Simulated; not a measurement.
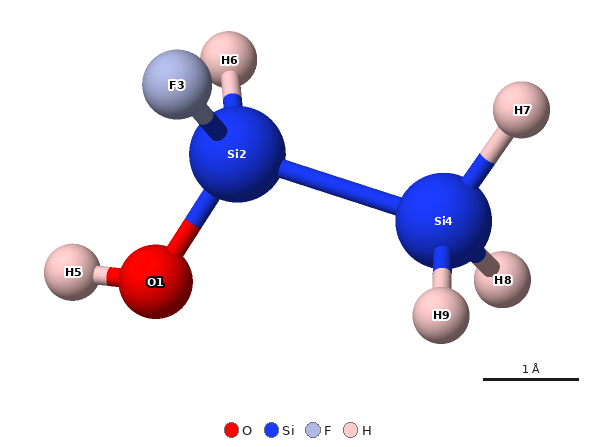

**Figure 1.** The starting structure (ball-and-stick view, seen at a tilt; atoms are numbered from 1 in the order of the input). Bond lengths as drawn: F–Si 1.60 Å, H–O 0.96 Å, H–Si 1.49 Å, O–Si 1.64 Å and Si–Si 2.34 Å.

**Geometry relaxation of Si2H5OF**

The run: geometry relaxation of Si2H5OF. Method and program: MP2/6-31G*, RHF.

The geometry comes from this level: PBE0-D4/def2-TZVP. Figures and captions count atoms from 1; the log counts them from 0 in places.

Input file
```yaml
crystal:
  periodic: [false, false, false]
  atoms:
    - {symbol: O, position_ang: [-0.392500, -0.610800, 1.768100]}
    - {symbol: Si, position_ang: [-0.831500, -0.160600, 0.257700]}
    - {symbol: F, position_ang: [-1.775600, 1.133800, 0.319400]}
    - {symbol: Si, position_ang: [1.135000, 0.371100, -0.891700]}
    - {symbol: H, position_ang: [-1.050500, -1.005600, 2.343000]}
    - {symbol: H, position_ang: [-1.664600, -1.215400, -0.380600]}
    - {symbol: H, position_ang: [0.798700, 0.860600, -2.255200]}
    - {symbol: H, position_ang: [1.981700, -0.845200, -1.013900]}
    - {symbol: H, position_ang: [1.887800, 1.425600, -0.163800]}
basis:
  gaussian:
    orbitals: "6-31G*"
correlation:
  method: mp2
relax:
  f_tol: 0.002
output:
  orbitals: {seedname: orbitals}
```

Launched with:
```bash
dft run input.yaml --threads 1 --pin off --max-ram 3480MiB --events-out events.jsonl --progress --plain --runs-dir runs
```

What the program printed
```
The last accepted step is kept in runs//last_step.txt (removed where the run ends without a failure and the disk answers)
Functional definition: HF
  name "HF"
  exchange = exact_x
  correlation = 0
these checks for a lower state are left out or cut short: cluster_reference
786 factors; integrals over basis functions are off by at most 6.5e-4 eV
mean field evaluation 1: about -20545.3019 eV, gradient 3.8e1 eV
mean field evaluation 2: about -20545.3630 eV, gradient 3.8e1 eV
mean field evaluation 4: about -20548.4098 eV, gradient 2.7e0 eV
mean field evaluation 8: about -20548.4456 eV, gradient 1.8e-1 eV
mean field -20548.44571506 eV, -755.1414517919 hartree, gradient 2.7e-6 eV, S^2 0.000000; 0 other end points of the search recorded, 0 dependent functions left out
12 core orbitals not correlated: weight in the atoms' cores, before any rotation towards them, 1.000 or more for the frozen orbitals, at most 0.000 for the correlated occupied ones
reference -20548.44571506 eV, -755.1414517919 hartree; 13, 13 occupied and 53, 53 virtual orbitals, 786 factors
second order -13.87369536 eV of doubles, -0.00000000 eV of singles
the calculation of the forces begins
relax step   1: F+E_penalty+E_count = -20562.31941043 eV  Δ(F+E_penalty+E_count) = +0.000e0 eV  max|allowed force component| = 7.765e-1 eV/Å  Δτ_max = 0.0000 Å  (42 SCF iters, accepted)
these checks for a lower state are left out or cut short: starts, cluster_reference, orbital_swaps, neighbouring_geometries, increment
786 factors; integrals over basis functions are off by at most 6.4e-4 eV
mean field evaluation 16: about -20548.3436 eV, gradient 4.4e-3 eV
mean field -20548.43157748 eV, -755.1409322450 hartree, gradient 5.1e-6 eV, S^2 0.000000; 0 other end points of the search recorded, 0 dependent functions left out
12 core orbitals not correlated: weight in the atoms' cores, before any rotation towards them, 1.000 or more for the frozen orbitals, at most 0.000 for the correlated occupied ones
reference -20548.43157748 eV, -755.1409322450 hartree; 13, 13 occupied and 53, 53 virtual orbitals, 786 factors
second order -13.90516175 eV of doubles, -0.00000000 eV of singles
the calculation of the forces begins
relax step   2: F+E_penalty+E_count = -20562.33673923 eV  Δ(F+E_penalty+E_count) = -1.733e-2 eV  max|allowed force component| = 4.221e-1 eV/Å  Δτ_max = 0.0253 Å  (42 SCF iters, accepted)
these checks for a lower state are left out or cut short: starts, cluster_reference, orbital_swaps, neighbouring_geometries, increment
786 factors; integrals over basis functions are off by at most 6.5e-4 eV
mean field -20548.40928307 eV, -755.1401129406 hartree, gradient 5.3e-6 eV, S^2 0.000000; 0 other end points of the search recorded, 0 dependent functions left out
12 core orbitals not correlated: weight in the atoms' cores, before any rotation towards them, 1.000 or more for the frozen orbitals, at most 0.000 for the correlated occupied ones
reference -20548.40928307 eV, -755.1401129406 hartree; 13, 13 occupied and 53, 53 virtual orbitals, 786 factors
second order -13.93335379 eV of doubles, -0.00000000 eV of singles
the calculation of the forces begins
mean field evaluation 32: about -20548.4093 eV, gradient 5.3e-6 eV
relax step   3: F+E_penalty+E_count = -20562.34263686 eV  Δ(F+E_penalty+E_count) = -5.898e-3 eV  max|allowed force component| = 1.038e-1 eV/Å  Δτ_max = 0.0239 Å  (42 SCF iters, accepted)
these checks for a lower state are left out or cut short: starts, cluster_reference, orbital_swaps, neighbouring_geometries, increment
786 factors; integrals over basis functions are off by at most 6.5e-4 eV
mean field -20548.40998414 eV, -755.1401387047 hartree, gradient 5.2e-6 eV, S^2 0.000000; 0 other end points of the search recorded, 0 dependent functions left out
12 core orbitals not correlated: weight in the atoms' cores, before any rotation towards them, 1.000 or more for the frozen orbitals, at most 0.000 for the correlated occupied ones
reference -20548.40998414 eV, -755.1401387047 hartree; 13, 13 occupied and 53, 53 virtual orbitals, 786 factors
second order -13.93388541 eV of doubles, -0.00000000 eV of singles
the calculation of the forces begins
relax step   4: F+E_penalty+E_count = -20562.34386955 eV  Δ(F+E_penalty+E_count) = -1.233e-3 eV  max|allowed force component| = 1.044e-1 eV/Å  Δτ_max = 0.0219 Å  (41 SCF iters, accepted)
these checks for a lower state are left out or cut short: starts, cluster_reference, orbital_swaps, neighbouring_geometries, increment
786 factors; integrals over basis functions are off by at most 6.5e-4 eV
mean field -20548.41070915 eV, -755.1401653481 hartree, gradient 3.8e-6 eV, S^2 0.000000; 0 other end points of the search recorded, 0 dependent functions left out
12 core orbitals not correlated: weight in the atoms' cores, before any rotation towards them, 1.000 or more for the frozen orbitals, at most 0.000 for the correlated occupied ones
reference -20548.41070915 eV, -755.1401653481 hartree; 13, 13 occupied and 53, 53 virtual orbitals, 786 factors
second order -13.93356182 eV of doubles, -0.00000000 eV of singles
the calculation of the forces begins
relax step   5: F+E_penalty+E_count = -20562.34427096 eV  Δ(F+E_penalty+E_count) = -4.014e-4 eV  max|allowed force component| = 5.344e-2 eV/Å  Δτ_max = 0.0096 Å  (33 SCF iters, accepted)
these checks for a lower state are left out or cut short: starts, cluster_reference, orbital_swaps, neighbouring_geometries, increment
786 factors; integrals over basis functions are off by at most 6.5e-4 eV
mean field -20548.41167858 eV, -755.1402009741 hartree, gradient 1.5e-6 eV, S^2 0.000000; 0 other end points of the search recorded, 0 dependent functions left out
12 core orbitals not correlated: weight in the atoms' cores, before any rotation towards them, 1.000 or more for the frozen orbitals, at most 0.000 for the correlated occupied ones
reference -20548.41167858 eV, -755.1402009741 hartree; 13, 13 occupied and 53, 53 virtual orbitals, 786 factors
second order -13.93277968 eV of doubles, -0.00000000 eV of singles
the calculation of the forces begins
relax step   6: F+E_penalty+E_count = -20562.34445826 eV  Δ(F+E_penalty+E_count) = -1.873e-4 eV  max|allowed force component| = 1.032e-2 eV/Å  Δτ_max = 0.0041 Å  (33 SCF iters, accepted)
these checks for a lower state are left out or cut short: starts, cluster_reference, orbital_swaps, neighbouring_geometries, increment
786 factors; integrals over basis functions are off by at most 6.5e-4 eV
mean field -20548.41188615 eV, -755.1402086023 hartree, gradient 1.8e-6 eV, S^2 0.000000; 0 other end points of the search recorded, 0 dependent functions left out
12 core orbitals not correlated: weight in the atoms' cores, before any rotation towards them, 1.000 or more for the frozen orbitals, at most 0.000 for the correlated occupied ones
reference -20548.41188615 eV, -755.1402086023 hartree; 13, 13 occupied and 53, 53 virtual orbitals, 786 factors
second order -13.93258681 eV of doubles, -0.00000000 eV of singles
the calculation of the forces begins
mean field evaluation 64: about -20548.3242 eV, gradient 3.3e-1 eV
relax step   7: F+E_penalty+E_count = -20562.34447297 eV  Δ(F+E_penalty+E_count) = -1.470e-5 eV  max|allowed force component| = 7.699e-3 eV/Å  Δτ_max = 0.0013 Å  (30 SCF iters, accepted)
these checks for a lower state are left out or cut short: starts, cluster_reference, orbital_swaps, neighbouring_geometries, increment
786 factors; integrals over basis functions are off by at most 6.5e-4 eV
mean field -20548.41180968 eV, -755.1402057921 hartree, gradient 8.0e-7 eV, S^2 0.000000; 0 other end points of the search recorded, 0 dependent functions left out
12 core orbitals not correlated: weight in the atoms' cores, before any rotation towards them, 1.000 or more for the frozen orbitals, at most 0.000 for the correlated occupied ones
reference -20548.41180968 eV, -755.1402057921 hartree; 13, 13 occupied and 53, 53 virtual orbitals, 786 factors
second order -13.93267065 eV of doubles, -0.00000000 eV of singles
the calculation of the forces begins
relax step   8: F+E_penalty+E_count = -20562.34448033 eV  Δ(F+E_penalty+E_count) = -7.369e-6 eV  max|allowed force component| = 1.082e-3 eV/Å  Δτ_max = 0.0020 Å  (32 SCF iters, accepted)
```

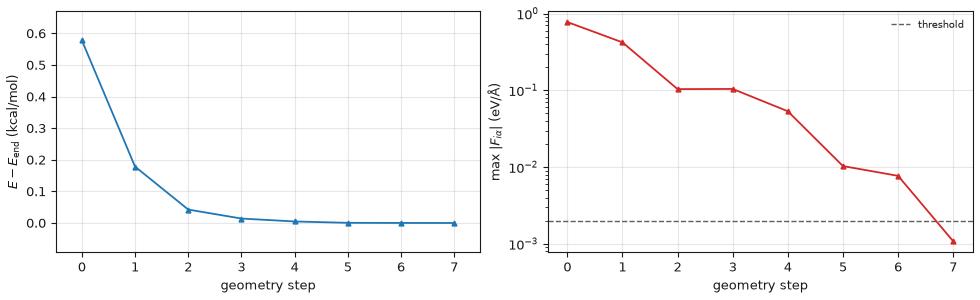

**Figure 2.** Progress of the relaxation, step by step (the first geometry is step 0 here and step 1 in the log).

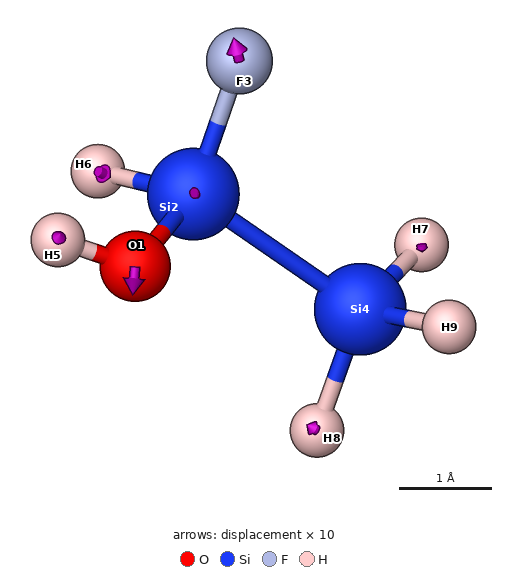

**Figure 3.** The starting structure with the displacements as pink arrows, magnified 10 times (ball-and-stick view, seen at a tilt). The two geometries are laid on each other by the best rigid fit. The energy falls by 0.58 kcal/mol in 7 geometry steps. Largest force component: 0.78 eV/Å at the start, 0.0011 eV/Å at the end. O1 moves most after the best rigid fit: 0.033 Å. Largest moves by element: O 0.033 Å, F 0.029 Å, H 0.023 Å, Si 0.010 Å. Among the contacts that change: O1–Si2 1.636 → 1.662 Å, Si2–F3 1.603 → 1.625 Å, O1–H5 0.959 → 0.971 Å, Si2–Si4 2.339 → 2.328 Å. (Atoms are counted from 1 in the order of the input.)

```
these checks for a lower state are left out or cut short: cluster_reference
786 factors; integrals over basis functions are off by at most 6.5e-4 eV
mean field -20548.41180968 eV, -755.1402057921 hartree, gradient 8.0e-7 eV, S^2 0.000000; 1 other end points of the search recorded, 0 dependent functions left out
12 core orbitals not correlated: weight in the atoms' cores, before any rotation towards them, 1.000 or more for the frozen orbitals, at most 0.000 for the correlated occupied ones
reference -20548.41180968 eV, -755.1402057921 hartree; 13, 13 occupied and 53, 53 virtual orbitals, 786 factors
second order -13.93267065 eV of doubles, -0.00000000 eV of singles
the calculation of the forces begins
Total energy: -20562.34448033 eV, -755.6522219946 hartree
Atom 0 at    -0.366176    -0.629807     1.772842 Å, force     0.000054    -0.000109     0.000672 eV/Å
Atom 1 at    -0.831676    -0.156548     0.249000 Å, force    -0.000212    -0.000901    -0.001082 eV/Å
Atom 2 at    -1.800666     1.145569     0.328061 Å, force     0.000077    -0.000206     0.000159 eV/Å
Atom 3 at     1.129236     0.371354    -0.889419 Å, force    -0.000275    -0.000385     0.000611 eV/Å
Atom 4 at    -1.053763    -0.996021     2.352521 Å, force     0.000214     0.000269    -0.000231 eV/Å
Atom 5 at    -1.652490    -1.213291    -0.400360 Å, force    -0.000004     0.001052     0.000180 eV/Å
Atom 6 at     0.806225     0.856009    -2.257479 Å, force    -0.000049     0.000005    -0.000178 eV/Å
Atom 7 at     1.970441    -0.848682    -1.004216 Å, force     0.000337     0.000218    -0.000000 eV/Å
Atom 8 at     1.887369     1.424916    -0.167950 Å, force    -0.000142     0.000058    -0.000130 eV/Å
Dipole moment:    -0.113205    -0.298740     0.065567 e Å
Checks for a lower state left out: cluster_reference
```

Trajectory as extended XYZ (Å, eV, eV/Å), 8 frames, from step=1 to step=8
```
9
Properties=species:S:1:pos:R:3:forces:R:3 step=1 energy=-20562.31941
O    -0.3925   -0.6108    1.7681    0.6948  -0.0329   0.3964
Si   -0.8315   -0.1606    0.2577    0.2598  -0.3125  -0.7764
F    -1.7756    1.1338    0.3194   -0.4786   0.6554  -0.0016
Si    1.1350    0.3711   -0.8917   -0.1225  -0.0639   0.0829
H    -1.0505   -1.0056    2.3430   -0.4166  -0.2333   0.3515
H    -1.6646   -1.2154   -0.3806    0.0366  -0.0214  -0.0269
H     0.7987    0.8606   -2.2552    0.0207   0.0016   0.0031
H     1.9817   -0.8452   -1.0139    0.0057   0.0172  -0.0078
H     1.8878    1.4256   -0.1638    0.0000  -0.0102  -0.0212
9
Properties=species:S:1:pos:R:3:forces:R:3 step=2 energy=-20562.33674
O    -0.3812   -0.6102    1.7680    0.2750  -0.0914   0.3451
Si   -0.8370   -0.1487    0.2543    0.1090  -0.2641  -0.4221
F    -1.7979    1.1447    0.3245   -0.2410   0.3373  -0.0077
Si    1.1271    0.3637   -0.8873    0.0172   0.0653  -0.0008
H    -1.0410   -1.0112    2.3510   -0.1232  -0.0425   0.0657
H    -1.6508   -1.2109   -0.3976   -0.0078   0.0134   0.0109
H     0.8047    0.8542   -2.2535   -0.0038  -0.0033  -0.0063
H     1.9810   -0.8470   -1.0108   -0.0320  -0.0152   0.0174
H     1.8836    1.4189   -0.1656    0.0066   0.0006  -0.0022
9
Properties=species:S:1:pos:R:3:forces:R:3 step=3 energy=-20562.34264
O    -0.3721   -0.6256    1.7732   -0.0247  -0.0545   0.0864
Si   -0.8344   -0.1605    0.2472    0.0096   0.0279  -0.0004
F    -1.7882    1.1524    0.3120   -0.0662   0.0012   0.0175
Si    1.1243    0.3748   -0.8865    0.0473  -0.0350  -0.0232
H    -1.0428   -1.0078    2.3650    0.0393   0.0529  -0.1038
H    -1.6547   -1.2182   -0.4031    0.0024   0.0170   0.0180
H     0.8067    0.8608   -2.2557   -0.0097  -0.0071   0.0054
H     1.9601   -0.8493   -0.9994    0.0199   0.0056  -0.0118
H     1.8895    1.4269   -0.1696   -0.0180  -0.0082   0.0118
9
Properties=species:S:1:pos:R:3:forces:R:3 step=4 energy=-20562.34387
O    -0.3620   -0.6328    1.7725   -0.0238   0.0300  -0.0016
Si   -0.8334   -0.1563    0.2521    0.0602  -0.0063  -0.1044
F    -1.7985    1.1489    0.3216   -0.0149  -0.0148   0.0379
Si    1.1268    0.3711   -0.8870    0.0043  -0.0033  -0.0036
H    -1.0524   -0.9943    2.3506   -0.0182  -0.0253   0.0479
H    -1.6502   -1.2147   -0.4015   -0.0106   0.0165   0.0254
H     0.8033    0.8563   -2.2546   -0.0013   0.0024  -0.0051
H     1.9682   -0.8484   -1.0038    0.0029  -0.0044  -0.0001
H     1.8868    1.4238   -0.1669    0.0015   0.0052   0.0035
9
Properties=species:S:1:pos:R:3:forces:R:3 step=5 energy=-20562.34427
O    -0.3681   -0.6292    1.7750    0.0013   0.0155  -0.0021
Si   -0.8300   -0.1534    0.2502   -0.0534  -0.0324   0.0219
F    -1.8059    1.1443    0.3256    0.0291   0.0012   0.0073
Si    1.1304    0.3723   -0.8898    0.0070   0.0056   0.0008
H    -1.0550   -1.0006    2.3528    0.0104   0.0120  -0.0234
H    -1.6503   -1.2117   -0.3974    0.0112  -0.0027  -0.0109
H     0.8069    0.8565   -2.2581   -0.0026  -0.0005   0.0040
H     1.9692   -0.8494   -1.0054   -0.0030   0.0020   0.0030
H     1.8915    1.4249   -0.1700    0.0001  -0.0005  -0.0006
9
Properties=species:S:1:pos:R:3:forces:R:3 step=6 energy=-20562.34446
O    -0.3664   -0.6285    1.7726   -0.0003   0.0008   0.0103
Si   -0.8322   -0.1556    0.2489   -0.0001  -0.0064  -0.0054
F    -1.8021    1.1459    0.3253    0.0007   0.0009   0.0050
Si    1.1293    0.3717   -0.8886   -0.0018  -0.0010  -0.0026
H    -1.0519   -0.9983    2.3526    0.0002   0.0032  -0.0056
H    -1.6523   -1.2136   -0.3996    0.0018   0.0021  -0.0011
H     0.8054    0.8566   -2.2564    0.0024   0.0000  -0.0008
H     1.9692   -0.8492   -1.0038   -0.0001   0.0010  -0.0005
H     1.8895    1.4245   -0.1681   -0.0028  -0.0007   0.0007
9
Properties=species:S:1:pos:R:3:forces:R:3 step=7 energy=-20562.34447
O    -0.3664   -0.6289    1.7731    0.0023   0.0026   0.0028
Si   -0.8319   -0.1560    0.2492    0.0025  -0.0039  -0.0077
F    -1.8013    1.1458    0.3262   -0.0008   0.0010   0.0041
Si    1.1292    0.3715   -0.8891   -0.0013  -0.0006  -0.0006
H    -1.0528   -0.9974    2.3525   -0.0030  -0.0002   0.0007
H    -1.6520   -1.2135   -0.3998   -0.0003   0.0009   0.0002
H     0.8060    0.8565   -2.2570    0.0004   0.0000   0.0000
H     1.9695   -0.8491   -1.0044    0.0007   0.0004   0.0002
H     1.8883    1.4245   -0.1678   -0.0004  -0.0001   0.0003
9
Properties=species:S:1:pos:R:3:forces:R:3 step=8 energy=-20562.34448
O    -0.3662   -0.6298    1.7728    0.0001  -0.0001   0.0007
Si   -0.8317   -0.1565    0.2490   -0.0002  -0.0009  -0.0011
F    -1.8007    1.1456    0.3281    0.0001  -0.0002   0.0002
Si    1.1292    0.3714   -0.8894   -0.0003  -0.0004   0.0006
H    -1.0538   -0.9960    2.3525    0.0002   0.0003  -0.0002
H    -1.6525   -1.2133   -0.4004    0.0000   0.0011   0.0002
H     0.8062    0.8560   -2.2575    0.0000   0.0000  -0.0002
H     1.9704   -0.8487   -1.0042    0.0003   0.0002   0.0000
H     1.8874    1.4249   -0.1679   -0.0001   0.0001  -0.0001
```

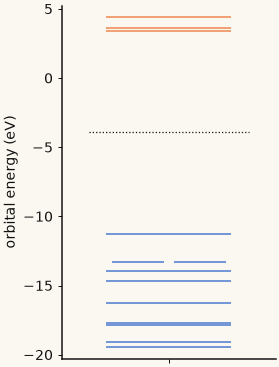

**Figure 4.** Orbital energies near the frontier (SCF reference); the dotted line parts filled from empty levels, and levels within 0.02 eV of each other stand side by side. Highest filled −11.27 eV, lowest empty 3.39 eV, 14.66 eV apart.

Results in brief

- outcome: converged
- total energy: −755.652222 hartree
- SCF energy: −755.140206 hartree
- MP2 energy: −755.652222 hartree
- correlation energy: −0.512016 hartree
- basis functions: 78
- largest force: 0.001 eV/Å
- SCF solution under orbital rotations: stable
- HOMO of the SCF reference: −11.27 eV
- LUMO of the SCF reference: 3.39 eV
- hardware: 1 thread of AMD EPYC (Zen 5), 16 GiB of memory available, shared host
- wall time: 8.4 s
- peak memory: 0.17 GiB
